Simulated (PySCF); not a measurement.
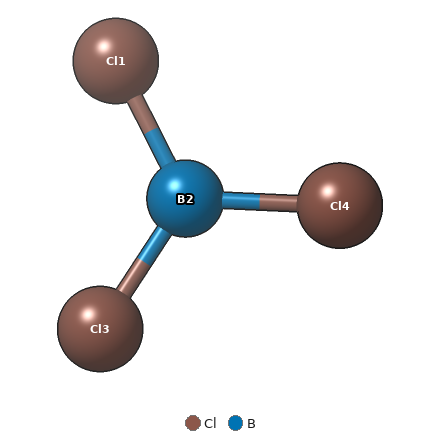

BCl₃, SMILES ClB(Cl)Cl. Vertical core-electron binding energies by ΔSCF (PBE, pcX-2 on the ionised atom, pcseg-1 elsewhere, spin-free X2C; PySCF, at a PBE0-D3(BJ)/def2-SVP geometry (no frequency check)), gas phase, against the vacuum level. One atom of each kind was ionised; within a panel, areas follow the number of like atoms and 2j + 1 (2p levels are split by first-order spin-orbit coupling, an approximation), Gaussians of 0.8 eV full width. Only the regions named are shown.

**Predict the Cl 2p photoelectron lines.**

| level | atoms | binding energy (eV) |
| --- | --- | --- |
| Cl 2p1/2 | Cl1, Cl3, Cl4 | 207.6 |
| Cl 2p3/2 | Cl1, Cl3, Cl4 | 206.0 |

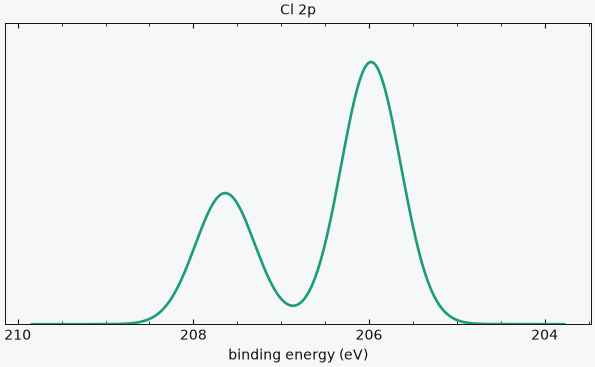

Time and hardware: the PySCF run behind this (4 atoms in its input) needed 3.3 s on one thread of Arm Neoverse V1, with a peak memory of 0.39 GiB. The host was shared, so the time is rough.
